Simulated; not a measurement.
BPNH₆OCl: several calculations on one system

Part 1: Relaxation

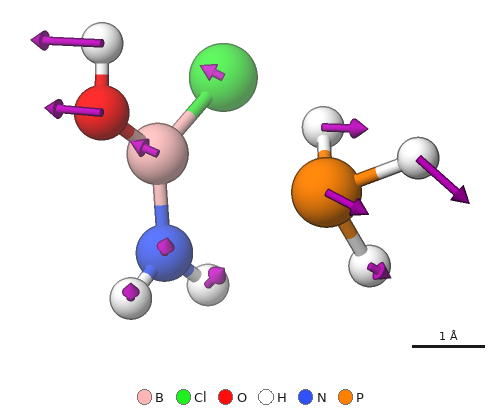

A relaxation of BPNH6OCl. The starting structure is drawn; purple arrows show the displacements, magnified 2 times. The two geometries are superimposed by the best rigid fit.

A ball-and-stick model, seen at a tilt.

The run was meant to prepare an end point of a later path (reaction) calculation, from a guessed geometry; whether the relaxed structure still is that end point isn't judged here.

Level of theory: RKS BLYP-D4/def2-SVP.

Input file:
```yaml
crystal:
  periodic: [false, false, false]
  atoms:
    - { symbol: B, position_ang: [-0.075927, -0.45501, -0.193243] }
    - { symbol: Cl, position_ang: [-0.061825, -1.270548, 1.463669] }
    - { symbol: O, position_ang: [1.106716, -0.234634, -0.842708] }
    - { symbol: H, position_ang: [1.881797, -0.544766, -0.341155] }
    - { symbol: "N", position_ang: [-1.31613, -0.125652, -0.763206] }
    - { symbol: H, position_ang: [-2.201704, -0.241528, -0.278062] }
    - { symbol: H, position_ang: [-1.380771, 0.343325, -1.665412] }
    - { symbol: P, position_ang: [-0.320292, 2.485278, 0.828417] }
    - { symbol: H, position_ang: [-1.741775, 2.435658, 1.054176] }
    - { symbol: H, position_ang: [-0.114407, 3.358509, 1.962323] }
    - { symbol: H, position_ang: [-0.088681, 1.301967, 1.593601] }
basis:
  gaussian: { orbitals: def2-SVP }
hamiltonian:
  xc: blyp
  dispersion: d4
relax:
  f_tol: 0.03
  max_steps: 50
```

Command:
```bash
dft run input.yaml --threads 4 --pin off --max-ram 5120MiB --backend cpu --events-out ev --progress --plain --runs-dir out
```

> Describe the change and its energy.

Over 10 accepted moves (11 points after the start) the energy falls by 11.1 kJ/mol. Largest force component: 0.58 eV/Å at the start, 0.018 eV/Å at the end. The line search rejected the trial step at point 2 of the run, counted from 0. The largest move after the best rigid fit is that of H4, 0.61 Å. By element the largest moves are H 0.61 Å, O 0.48 Å, P 0.35 Å, B 0.23 Å, Cl 0.19 Å, N 0.16 Å. Some distances before and after: B1–Cl2 1.847 → 1.817 Å, P8–H11 1.428 → 1.438 Å, B1–N5 1.404 → 1.408 Å. Cost: 12 s on 4 threads of Intel(R) Xeon(R) CPU @ 2.60GHz (Ice Lake), with other jobs on the host, peak memory 0.2 GiB.

Limits of the set-up: the start holds two separate molecules, 2.5 Å apart at their closest, whose relative position is a soft coordinate.

Part 2: Relaxation

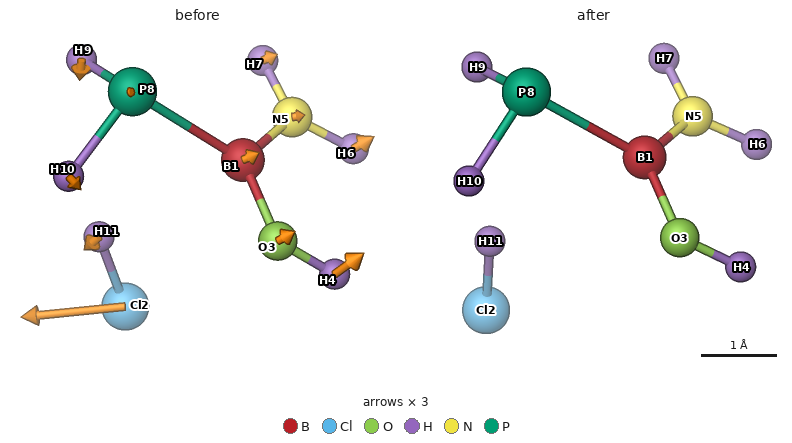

The structure of BPNH$_{6}$OCl before (left) and after (right) a relaxation, at one scale. The orange arrows give the displacements, 3 times their true length.

Style: ball-and-stick. Shown at a tilt.

The run was meant to prepare an end point of a later path (reaction) calculation, from a guessed geometry; whether the relaxed structure still is that end point isn't judged here.

Method: RKS BLYP-D4/def2-SVP. Set-up: no spin polarisation; force threshold 0.03 eV/Å; at most 50 steps.

Q: Describe what moved and what it gained.

A: Cl2 moves most after the best rigid fit: 0.48 Å. By element the largest moves are Cl 0.48 Å, H 0.19 Å, O 0.10 Å, B 0.09 Å, N 0.06 Å, P 0.03 Å. Among the contacts that change: B1–P8 1.931 → 1.972 Å, Cl2–H11 1.343 → 1.310 Å. The energy falls by 9.30 kJ/mol in 9 accepted moves (10 points after the start). The largest force component goes from 0.75 to 0.028 eV/Å. The line search rejected the trial step at point 2 of the run, counted from 0. The run took 12 s on 4 threads of Intel(R) Xeon(R) CPU @ 2.60GHz (Ice Lake) (shared host), peak memory 0.19 GiB.

Part 3: Path

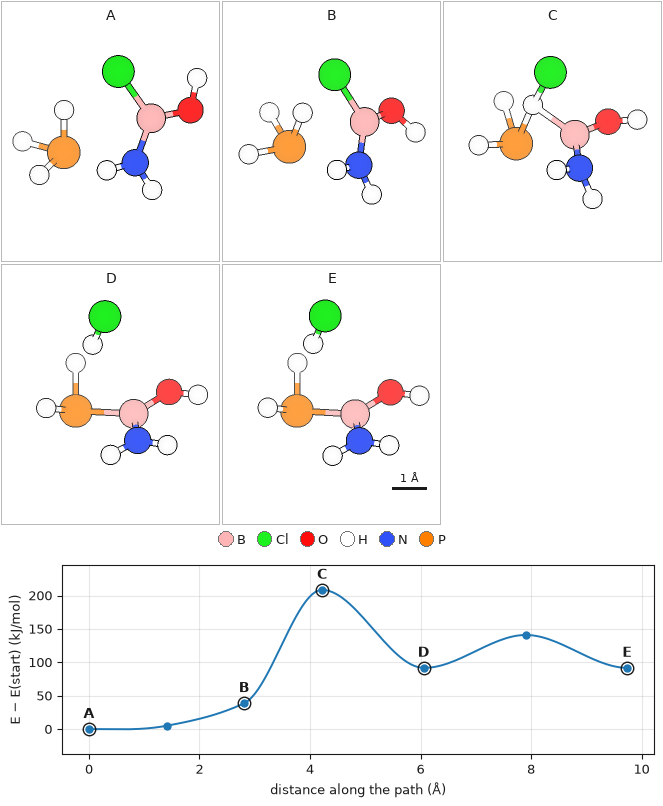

A nudged-elastic-band calculation for BPNH6OCl, made up at the start of BNH3OCl and PH3. Images are numbered from 0 (start) to 6 (end). Frames A to E are images 0, 2, 3, 4, 6. A ball-and-stick model, seen at a tilt.

Level of theory: RKS BLYP-D4/def2-SVP. Set-up: 5 movable images; climbing image; force threshold 0.03 eV/Å; iteration limit 60; starting path through a guess of the saddle point.

Read off the barrier and say what moves.

Answer. The path has more than one stage, and so few images may leave a stage unresolved. Breaking: B–Cl (1.82 → 3.50 Å), H–P (1.44 → 2.69 Å). Forming: B–P (3.66 → 1.97 Å), Cl–H (3.06 → 1.31 Å). The energy climbs by 208.5 kJ/mol to image 3 and then falls by 116.8 kJ/mol, so the end point sits at +91.6 kJ/mol. The profile has 2 maxima (images 3, 5) with a dip at image 4 (+91.7 kJ/mol), so the process runs in steps. The band converged in 28 iterations. The largest component of the band force went from 9.2 to 0.025 eV/Å. The climbing image converged on the top of the path. Its vibrational analysis gives one imaginary mode (683i cm⁻¹), as a transition state must have.

Limits of the set-up: the start holds two separate molecules, 2.9 Å apart at their closest, whose relative position is a soft coordinate.
